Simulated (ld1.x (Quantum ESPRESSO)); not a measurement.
**Co: generating and testing a PAW potential**

Task: generate the file, and judge it by its errors in other configurations, its logarithmic derivatives, its ghosts and its cutoff.

Method: ld1.x (Quantum ESPRESSO) 7.5, PBE, scalar-relativistic.

## 1. Settings

Typed settings, in words:

```json
{
 "element": "cobalt (Co, Z = 27)",
 "type": "PAW",
 "frozen core": "[Ne]",
 "valence charge": "17",
 "reference configuration": "3s2 3p6 3d7 4s1.75 4p0.25",
 "partial waves": "3s (bound): rcut 1.05, rcutus 1.40 bohr; 4s (bound): rcut 1.05, rcutus 1.40 bohr; 3p (bound): rcut 1.15, rcutus 1.25 bohr; 4p (bound): rcut 1.15, rcutus 1.25 bohr; 3d (bound): rcut 1.45, rcutus 1.70 bohr; 3d channel at -0.3 Ry: rcut 1.45, rcutus 1.70 bohr",
 "local potential": "all-electron potential smoothed inside 1.00 bohr (lloc = -1)",
 "core correction": "Bessel-smoothed model core inside 0.80 bohr",
 "augmentation charge": "PSQ, inside the norm-conserving radii"
}
```

An earlier all-electron run gives the scale for the radii.

All-electron outer shells of the reference configuration (PBE, scalar-relativistic, ld1.x):

| shell | level (eV) | outermost node (bohr) | outermost maximum (bohr) |
| --- | --- | --- | --- |
| 2s | -899.48 | 0.08 | 0.21 |
| 2p | -770.42 | – | 0.17 |
| 3s | -102.91 | 0.31 | 0.66 |
| 3p | -66.14 | 0.28 | 0.68 |
| 3d | -8.69 | – | 0.66 |
| 4s | -5.79 | 0.96 | 2.32 |
| 4p | -1.52 | 1.05 | 3.21 |

## 2. The generation run

File Co.in:

```
 &input
   title='Co', zed=27., rel=1, dft='PBE', iswitch=3,
   config='[Ar] 3d7 4s1.75 4p0.25',
   nld=3, rlderiv=1.85, eminld=-10.0, emaxld=5.0, deld=0.04
 /
 &inputp
   pseudotype=3, lpaw=.true., tm=.true., lloc=-1, rcloc=1.00,
   nlcc=.true., new_core_ps=.true., rcore=0.80,
   which_augfun='PSQ', rmatch_augfun_nc=.true.,
   file_pseudopw='Co.UPF', file_wfcaegen='ae.wfc', file_wfcncgen='nc.wfc', file_beta='beta', file_chi='chi', file_wfcusgen='us.wfc'
 /
6
3S  1  0   2.00   0.00  1.05  1.40  0.0
4S  2  0   1.75   0.00  1.05  1.40  0.0
3P  2  1   6.00   0.00  1.15  1.25  0.0
4P  3  1   0.25   0.00  1.15  1.25  0.0
3D  3  2   7.00   0.00  1.45  1.70  0.0
3D  3  2   0.00  -0.30  1.45  1.70  0.0
 &test
   configts(1)='3s2 3p6 3d7 4s1.75 4p0.25'
 /
```

Started as:

```sh
$ ld1.x < Co.in > Co.out
```

What the program wrote to Co.out (without the banner and most projector matrices):

```text
     Program LD1 v.7.5
     --------------------------- All-electron run ----------------------------

     Co
     scalar relativistic calculation

     atomic number is 27.00
     dft =PBE   lsd =0 sic =0 latt =0  beta=0.20 tr2=1.0E-14
     Exchange-correlation= PBE
                           (   1   4   3   4   0   0   0)
     mesh =1193 r(mesh) =  99.89935 a.u. xmin = -7.00 dx = 0.01250
     1 Ry =  13.60569312 eV, c = 137.03599908

     n l     nl                  e(Ry)          e(Ha)          e(eV)
     1 0     1S 1( 2.00)      -558.1197      -279.0598     -7593.6050
     2 0     2S 1( 2.00)       -66.1107       -33.0553      -899.4818
     2 1     2P 1( 6.00)       -56.6249       -28.3125      -770.4215
     3 0     3S 1( 2.00)        -7.5635        -3.7817      -102.9064
     3 1     3P 1( 6.00)        -4.8612        -2.4306       -66.1400
     3 2     3D 1( 7.00)        -0.6390        -0.3195        -8.6942
     4 0     4S 1( 1.75)        -0.4256        -0.2128        -5.7912
     4 1     4P 1( 0.25)        -0.1118        -0.0559        -1.5208

     final scf error:  4.6E-15 reached in  33 iterations

     Etot =   -2786.217148 Ry,   -1393.108574 Ha,  -37908.415493 eV

     Ekin =    2822.190974 Ry,    1411.095487 Ha,   38397.864329 eV
     Encl =   -6673.629055 Ry,   -3336.814527 Ha,  -90799.348932 eV
     Eh   =    1183.814800 Ry,     591.907400 Ha,   16106.620877 eV
     Exc  =    -118.593867 Ry,     -59.296934 Ha,   -1613.551767 eV

     normalization and overlap integrals

     s(1S/1S) =  1.000000  <r> =   0.0562  <r2> =    0.0042  r(max) =   0.0366
     s(2S/2S) =  1.000000  <r> =   0.2555  <r2> =    0.0770  r(max) =   0.2131
     s(2P/2P) =  1.000000  <r> =   0.2250  <r2> =    0.0622  r(max) =   0.1723
     s(3S/3S) =  1.000000  <r> =   0.7737  <r2> =    0.6914  r(max) =   0.6648
     s(3P/3P) =  1.000000  <r> =   0.8161  <r2> =    0.7864  r(max) =   0.6816
     s(3D/3D) =  1.000000  <r> =   1.0678  <r2> =    1.5429  r(max) =   0.6648
     s(4S/4S) =  1.000000  <r> =   2.8697  <r2> =    9.6178  r(max) =   2.3202
     s(4P/4P) =  1.000000  <r> =   4.3707  <r2> =   23.2412  r(max) =   3.2113

     ------------------------ End of All-electron run ------------------------

     --------------------- Generating PAW atomic setup --------------------

      Generating local potential from pseudized AE potential:
      Matching radius rcloc =   1.0000

      Local pseudo, rcloc= 1.004 Estimated cut-off energy=    24.60 Ry

      Computing core charge for nlcc:

       r > 0.80 : true rho core
      Core charge pseudized with two Bessel functions
      Integrated core pseudo-charge :   0.32
      Wfc-us  3S rcutus= 1.390  Estimated cut-off energy=    28.56 Ry
      Wfc-us  4S rcutus= 1.390  Estimated cut-off energy=    58.84 Ry
      Wfc-us  3P rcutus= 1.258  Estimated cut-off energy=    52.71 Ry
      Wfc-us  4P rcutus= 1.258  Estimated cut-off energy=    96.18 Ry
      Wfc-us  3D rcutus= 1.698  Estimated cut-off energy=    40.62 Ry
      Wfc-us  3D rcutus= 1.698  Estimated cut-off energy=    45.52 Ry

     Required augmentation: PSQ   radius:    1.700000

     Q pseudized with Bessel functions
     Expected ecutrho=     247.3802 due to l1=  1   l2=  2

     Estimated PAW energy = -376.038886 Ryd

     The PAW screened D coefficients
     7.05317     5.65785     0.00000     0.00000     0.00000     0.00000
     5.65785     2.86969     0.00000     0.00000     0.00000     0.00000
     0.00000     0.00000    -0.72418     0.33964     0.00000     0.00000
     0.00000     0.00000     0.33964     0.04596     0.00000     0.00000
     0.00000     0.00000     0.00000     0.00000    -1.08355    -0.55793
     0.00000     0.00000     0.00000     0.00000    -0.55793    -0.28353

     The PAW descreened D coefficients (US)
     3.73623     0.00103     0.00000     0.00000     0.00000     0.00000
     0.00103    -1.38304     0.00000     0.00000     0.00000     0.00000
     0.00000     0.00000     4.05185    -0.03147     0.00000     0.00000
     0.00000     0.00000    -0.03147    -0.39521     0.00000     0.00000
     0.00000     0.00000     0.00000     0.00000     8.35925     4.98179
     0.00000     0.00000     0.00000     0.00000     4.98179     2.94600

     ------------------- End of pseudopotential generation -------------------

     [... the all-electron block is printed once more ...]


     Computing logarithmic derivative in   1.84123
     Computing logarithmic derivative in   1.84123
     Computing the partial wave expansion
     R is outside the sphere for l=    0 j= 0.00
     R is outside the sphere for l=    0 j= 0.00
     R is outside the sphere for l=    1 j= 0.00
     R is outside the sphere for l=    1 j= 0.00
     R is outside the sphere for l=    2 j= 0.00
     R is outside the sphere for l=    2 j= 0.00

     ---------------------- Testing the pseudopotential ----------------------

     Co
     scalar relativistic calculation

     atomic number is 27.00   valence charge is 17.00
     dft = SLA  PW   PBX  PBC   lsd =0 sic =0 latt =0  beta=0.20 tr2=1.0E-14
     mesh =1193 r(mesh) =  99.89935 xmin = -7.00 dx = 0.01250

     n l     nl             e AE (Ry)        e PS (Ry)    De AE-PS (Ry)
     1 0     3S   1( 2.00)       -7.56348       -7.56345       -0.00004
     2 1     3P   1( 6.00)       -4.86120       -4.86117       -0.00003
     3 2     3D   1( 7.00)       -0.63901       -0.63898       -0.00002
     2 0     4S   1( 1.75)       -0.42564       -0.42564       -0.00001
     3 1     4P   1( 0.25)       -0.11178       -0.11177       -0.00001

     eps = 4.9E-15  iter =  6

     Etot =   -2786.217148 Ry,   -1393.108574 Ha,  -37908.415493 eV
     Etotps =  -376.038881 Ry,    -188.019440 Ha,   -5116.269616 eV

     Ekin =     327.480761 Ry,     163.740381 Ha,    4455.602741 eV
     Encl =    -835.492674 Ry,    -417.746337 Ha,  -11367.456935 eV
     Ehrt =     250.566997 Ry,     125.283498 Ha,    3409.137665 eV
     Ecxc =    -118.593964 Ry,     -59.296982 Ha,   -1613.553087 eV
     (Ecc =      -0.412026 Ry,      -0.206013 Ha,      -5.605895 eV)

     ---------------------- End of pseudopotential test ----------------------
```

Run time: 6.6 s. Hardware: 1 thread, shared host. (Generation and the later configuration tests together.)

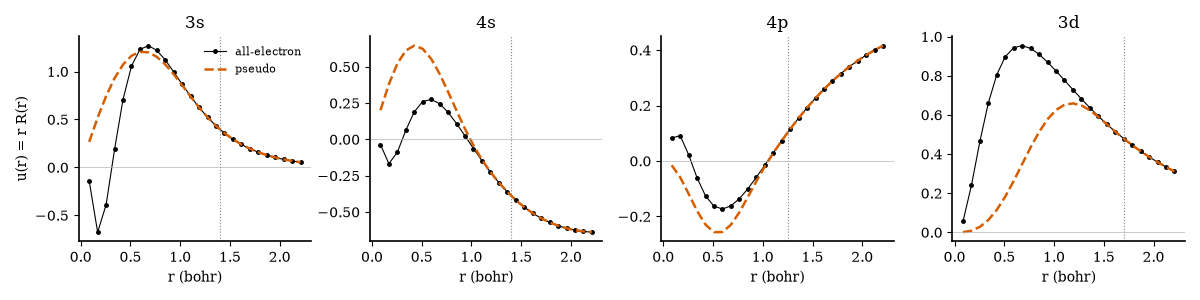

All-electron and pseudo partial waves (3s, 4s, 4p, 3d), with the matching radii dotted. The curves join 26 sampled radii, too few to resolve the innermost nodes.

## 3. Configuration tests

File Co.test.in:

```
 &input
   title='Co', zed=27., rel=1, dft='PBE', iswitch=2,
   config='[Ar] 3d7 4s1.75 4p0.25'
 /
 &test
   file_pseudo='Co.UPF', nconf=8,
   configts(1)='3s2 3p6 3d7 4s1.75 4p0.25',
   configts(2)='3s2 3p6 3d7 4s2 4p0',
   configts(3)='3s2 3p6 3d7 4s1 4p0',
   configts(4)='3s2 3p6 3d7 4s0 4p0',
   configts(5)='3s2 3p6 3d6 4s2 4p0',
   configts(6)='3s2 3p6 3d7 4s1 4p1',
   configts(7)='3s2 3p5 3d7 4s2 4p0',
   configts(8)='3s1 3p6 3d7 4s2 4p0'
 /
```

Started as:

```sh
$ ld1.x < Co.test.in > Co.test.out
```

Co.test.out, the pseudopotential blocks:

```text
     ---------------------- Testing the pseudopotential ----------------------

     Co
     scalar relativistic calculation

     atomic number is 27.00   valence charge is 17.00
     dft =SLA  PW   PBX  PBC   lsd =0 sic =0 latt =0  beta=0.20 tr2=1.0E-14
     mesh =1193 r(mesh) =  99.89935 xmin = -7.00 dx = 0.01250

     n l     nl             e AE (Ry)        e PS (Ry)    De AE-PS (Ry)
     1 0     3S   1( 2.00)       -7.56348       -7.56345       -0.00004
     2 1     3P   1( 6.00)       -4.86120       -4.86117       -0.00003
     3 2     3D   1( 7.00)       -0.63901       -0.63898       -0.00002
     2 0     4S   1( 1.75)       -0.42564       -0.42564       -0.00001
     3 1     4P   1( 0.25)       -0.11178       -0.11177       -0.00001

     eps = 5.0E-15  iter =  6

     Etot =   -2786.217148 Ry,   -1393.108574 Ha,  -37908.415491 eV
     Etotps =  -376.038881 Ry,    -188.019440 Ha,   -5116.269615 eV

     Ekin =     327.480761 Ry,     163.740381 Ha,    4455.602741 eV
     Encl =    -835.492674 Ry,    -417.746337 Ha,  -11367.456935 eV
     Ehrt =     250.566997 Ry,     125.283498 Ha,    3409.137664 eV
     Ecxc =    -118.593964 Ry,     -59.296982 Ha,   -1613.553087 eV
     (Ecc =      -0.412026 Ry,      -0.206013 Ha,      -5.605895 eV)

     ---------------------- End of pseudopotential test ----------------------

     ---------------------- Testing the pseudopotential ----------------------

     Co
     [...]
     n l     nl             e AE (Ry)        e PS (Ry)    De AE-PS (Ry)
     1 0     3S   1( 2.00)       -7.52658       -7.52650       -0.00008
     2 1     3P   1( 6.00)       -4.82419       -4.82412       -0.00007
     3 2     3D   1( 7.00)       -0.60298       -0.60293       -0.00005
     2 0     4S   1( 2.00)       -0.40202       -0.40201       -0.00001
     3 1     4P   1( 0.00)       -0.09383       -0.09383       -0.00001

     eps = 4.5E-17  iter =  9

     Etot =   -2786.294851 Ry,   -1393.147426 Ha,  -37909.472697 eV
     Etotps =  -376.116594 Ry,    -188.058297 Ha,   -5117.326960 eV
     dEtot_ae =      -0.077703 Ry
     dEtot_ps =      -0.077713 Ry,   Delta E=       0.000010 Ry

     [...]
     ---------------------- End of pseudopotential test ----------------------

     ---------------------- Testing the pseudopotential ----------------------

     Co
     [...]
     n l     nl             e AE (Ry)        e PS (Ry)    De AE-PS (Ry)
     1 0     3S   1( 2.00)       -8.17488       -8.17497        0.00009
     2 1     3P   1( 6.00)       -5.47350       -5.47359        0.00008
     3 2     3D   1( 7.00)       -1.24646       -1.24651        0.00005
     2 0     4S   1( 1.00)       -0.93803       -0.93803        0.00000
     3 1     4P   1( 0.00)       -0.54886       -0.54887        0.00001

     eps = 9.5E-16  iter =  9

     Etot =   -2785.631149 Ry,   -1392.815574 Ha,  -37900.442563 eV
     Etotps =  -375.452829 Ry,    -187.726414 Ha,   -5108.295971 eV
     dEtot_ae =       0.585999 Ry
     dEtot_ps =       0.586052 Ry,   Delta E=      -0.000053 Ry

     [...]
     ---------------------- End of pseudopotential test ----------------------

     ---------------------- Testing the pseudopotential ----------------------

     Co
     [...]
     n l     nl             e AE (Ry)        e PS (Ry)    De AE-PS (Ry)
     1 0     3S   1( 2.00)       -8.92863       -8.92890        0.00027
     2 1     3P   1( 6.00)       -6.22769       -6.22794        0.00025
     3 2     3D   1( 7.00)       -1.98916       -1.98932        0.00016
     2 0     4S   1( 0.00)       -1.53869       -1.53874        0.00005
     3 1     4P   1( 0.00)       -1.07841       -1.07851        0.00010

     eps = 4.6E-15  iter = 10

     Etot =   -2784.397424 Ry,   -1392.198712 Ha,  -37883.656885 eV
     Etotps =  -374.218972 Ry,    -187.109486 Ha,   -5091.508494 eV
     dEtot_ae =       1.819724 Ry
     dEtot_ps =       1.819909 Ry,   Delta E=      -0.000185 Ry

     [...]
     ---------------------- End of pseudopotential test ----------------------

     ---------------------- Testing the pseudopotential ----------------------

     Co
     [...]
     n l     nl             e AE (Ry)        e PS (Ry)    De AE-PS (Ry)
     1 0     3S   1( 2.00)       -8.67294       -8.67087       -0.00207
     2 1     3P   1( 6.00)       -5.95660       -5.95497       -0.00163
     3 2     3D   1( 6.00)       -1.67487       -1.67330       -0.00157
     2 0     4S   1( 2.00)       -1.06776       -1.06776       -0.00000
     3 1     4P   1( 0.00)       -0.63474       -0.63464       -0.00010

     eps = 4.6E-15  iter = 11

     Etot =   -2785.179003 Ry,   -1392.589502 Ha,  -37894.290813 eV
     Etotps =  -375.001414 Ry,    -187.500707 Ha,   -5102.154154 eV
     dEtot_ae =       1.038145 Ry
     dEtot_ps =       1.037467 Ry,   Delta E=       0.000677 Ry

     [...]
     ---------------------- End of pseudopotential test ----------------------

     ---------------------- Testing the pseudopotential ----------------------

     Co
     [...]
     n l     nl             e AE (Ry)        e PS (Ry)    De AE-PS (Ry)
     1 0     3S   1( 2.00)       -7.66333       -7.66341        0.00008
     2 1     3P   1( 6.00)       -4.96132       -4.96138        0.00006
     3 2     3D   1( 7.00)       -0.73593       -0.73598        0.00005
     2 0     4S   1( 1.00)       -0.48673       -0.48672       -0.00001
     3 1     4P   1( 1.00)       -0.15575       -0.15575       -0.00000

     eps = 3.9E-15  iter = 11

     Etot =   -2785.975082 Ry,   -1392.987541 Ha,  -37905.122020 eV
     Etotps =  -375.796797 Ry,    -187.898399 Ha,   -5112.975898 eV
     dEtot_ae =       0.242066 Ry
     dEtot_ps =       0.242084 Ry,   Delta E=      -0.000018 Ry

     [...]
     ---------------------- End of pseudopotential test ----------------------

     ---------------------- Testing the pseudopotential ----------------------

     Co
     [...]
     n l     nl             e AE (Ry)        e PS (Ry)    De AE-PS (Ry)
     1 0     3S   1( 2.00)       -8.74905       -8.74835       -0.00070
     2 1     3P   1( 5.00)       -6.03170       -6.03159       -0.00011
     3 2     3D   1( 7.00)       -1.73413       -1.73299       -0.00114
     2 0     4S   1( 2.00)       -1.07563       -1.07563       -0.00000
     3 1     4P   1( 0.00)       -0.63820       -0.63816       -0.00004

     eps = 5.8E-15  iter = 11

     Etot =   -2780.891001 Ry,   -1390.445501 Ha,  -37835.949571 eV
     Etotps =  -370.711185 Ry,    -185.355592 Ha,   -5043.782617 eV
     dEtot_ae =       5.326147 Ry
     dEtot_ps =       5.327696 Ry,   Delta E=      -0.001549 Ry

     [...]
     ---------------------- End of pseudopotential test ----------------------

     ---------------------- Testing the pseudopotential ----------------------

     Co
     [...]
     n l     nl             e AE (Ry)        e PS (Ry)    De AE-PS (Ry)
     1 0     3S   1( 1.00)       -8.76660       -8.76491       -0.00169
     2 1     3P   1( 6.00)       -6.04828       -6.04739       -0.00089
     3 2     3D   1( 7.00)       -1.74990       -1.74810       -0.00180
     2 0     4S   1( 2.00)       -1.07571       -1.07573        0.00001
     3 1     4P   1( 0.00)       -0.63798       -0.63784       -0.00014

     eps = 3.4E-15  iter = 11

     Etot =   -2778.173056 Ry,   -1389.086528 Ha,  -37798.970037 eV
     Etotps =  -367.994017 Ry,    -183.997009 Ha,   -5006.813667 eV
     dEtot_ae =       8.044093 Ry
     dEtot_ps =       8.044864 Ry,   Delta E=      -0.000771 Ry

     [...]
     ---------------------- End of pseudopotential test ----------------------
```

Energies count from the reference configuration 3s2 3p6 3d7 4s1.75 4p0.25; the error is all-electron less pseudo. The frozen-core shift comes from a second all-electron run, not shown, with the core orbitals held at their reference shape; it is that run's ΔE less the relaxed one.

| valence configuration | charge | ΔE all-electron (eV) | error AE − PS (meV) | frozen-core shift (meV) |
| --- | --- | --- | --- | --- |
| 3s2 3p6 3d7 4s2 4p0 | 0 | -1.057 | +0.1 | -0.1 |
| 3s2 3p6 3d7 4s1 4p0 | +1 | 7.973 | -0.7 | +0.9 |
| 3s2 3p6 3d7 4s0 4p0 | +2 | 24.759 | -2.5 | +2.4 |
| 3s2 3p6 3d6 4s2 4p0 | +1 | 14.125 | +9.2 | -3.5 |
| 3s2 3p6 3d7 4s1 4p1 | 0 | 3.293 | -0.2 | +0.4 |
| 3s2 3p5 3d7 4s2 4p0 | +1 | 72.466 | -21 | +19 |
| 3s1 3p6 3d7 4s2 4p0 | +1 | 109.445 | -10 | +16 |

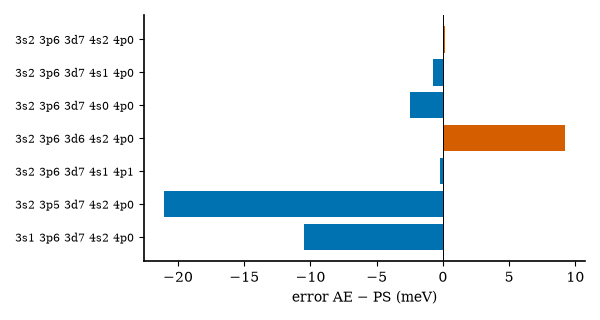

Error of the potential in each test configuration.

## 4. Logarithmic derivatives

Taken from the files of the generation run. The phase is arctan(r·u′/u) with u = r·R, unwrapped, with energies in Ry. A pole is an energy at which the radial function vanishes at the test radius. The pseudo phase is shifted by a multiple of π to meet the all-electron one at the reference energy. Levels narrower than the energy grid can be missing from the poles. Left out: p, where the overlap operator is not positive , so their phases aren't trusted. The last column is the largest difference on the grid between −1 and +1 Ry.

| channel | radius (bohr) | reference (Ry) | poles AE | poles PS | window around the reference with phases within 0.05 rad (Ry) | largest difference near zero (rad) |
| --- | --- | --- | --- | --- | --- | --- |
| s | 1.84 | -0.43 | -7.46 | -7.46 | the whole range | 0.000 |
| d | 1.84 | -0.64 | -0.13 | -0.13 | below 3.8 | 0.000 |

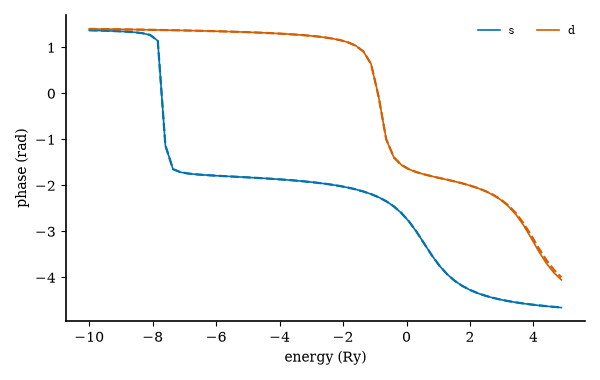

All-electron (solid) and pseudo (dashed) phases against energy.

## 5. Plane-wave convergence, by spherical Bessel functions

This step uses the generator's waves and projectors in a separate script. Basis: spherical Bessel functions vanishing at 20 bohr, q² up to the cutoff; potential fixed at the reference.

No cutoffs are read. The overlap operator is not positive in p (lowest eigenvalue -0.857), so the test is not defined there. The ghost test is not conclusive.

## 6. Summary of results

```
                                                quantity                             value
                                                 cutoffs                    not determined
                                            bound ghosts                    not determined
                            largest test error (AE − PS)  -21 meV, for 3s2 3p5 3d7 4s2 4p0
largest phase difference near zero energy, channels read                         0.000 rad
         lowest eigenvalue of the overlap (Bessel basis)                        -0.857 (p)
               density cutoff estimated by the generator                            247 Ry
```

What this shows: The overlap operator is not positive definite in p, so a plane-wave run would break down once the basis is large enough. The worst unpolarised test, 3s2 3p5 3d7 4s2 4p0, is off by 21 meV on 72.5 eV; by total energies transferability rates as good. Freezing the core accounts for most of it. No cutoffs are read. Ghosts could not be judged. Near zero energy the phases of the channels with partial waves that could be evaluated agree within 0.001 rad. All of this concerns the isolated atom, not yet a solid.
